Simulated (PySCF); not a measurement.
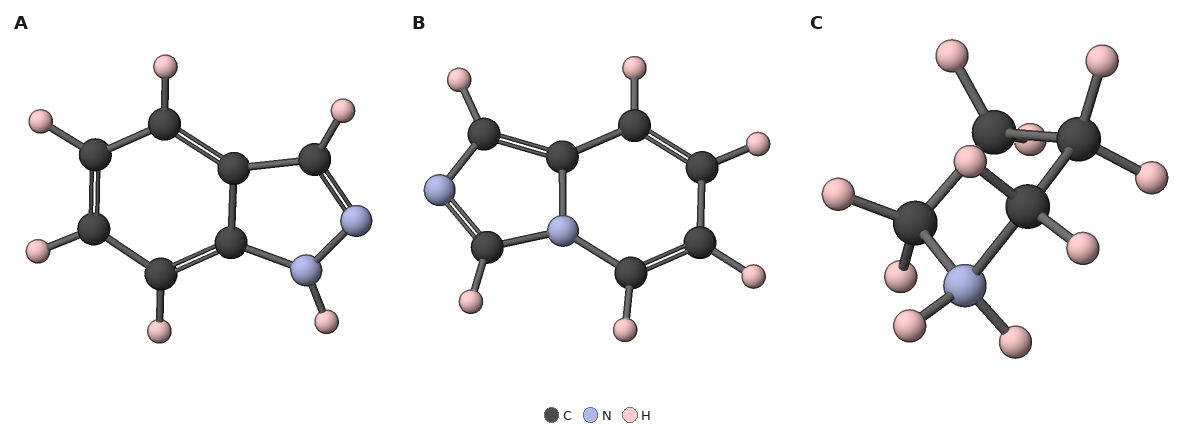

The picture comes from a calculation with PySCF.

```xyz
15
charge 0, multiplicity 1
C    -1.8877    0.5065    0.0394
C    -1.7601   -0.9006    0.0105
C    -0.5224   -1.5202   -0.0170
C     0.6049   -0.6855   -0.0149
N     1.9412   -0.9483   -0.0365
N     2.6900    0.1599   -0.0237
C     1.8552    1.1753    0.0061
C     0.4985    0.7271    0.0140
C    -0.7729    1.3263    0.0414
H    -2.8863    0.9485    0.0606
H    -2.6637   -1.5149    0.0100
H    -0.4316   -2.6081   -0.0393
H     2.3938   -1.8512   -0.0594
H     2.2357    2.1960    0.0213
H    -0.8766    2.4135    0.0638
```

**Which picture belongs to the input above?**

A. The file holds C7H6N2, `c1ccc2[nH]ncc2c1`.

Time and hardware: 3 timed runs behind this (inputs of 15 atoms) needed 38 s to 1.8 min of wall time each, on one thread (processor not recorded).
